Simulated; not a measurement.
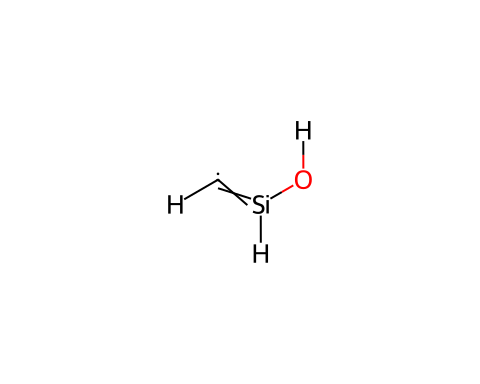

Simulated data, not a measurement (program: the program).

2D structure. The species is neutral and a spin doublet.

> Give its SMILES.

[CH]=[SiH]O

> Give the formula, hydrogens included.

CH3OSi.

> An optimisation with PBE0-D4/def2-TZVP gave a structure of which point group?

Cs.

Timing: the PBE0-D4/def2-TZVP relaxation behind this (6 atoms in its input) took 52 s on 2 threads of Arm Neoverse V1. The host was shared with other jobs. The program was a development build.
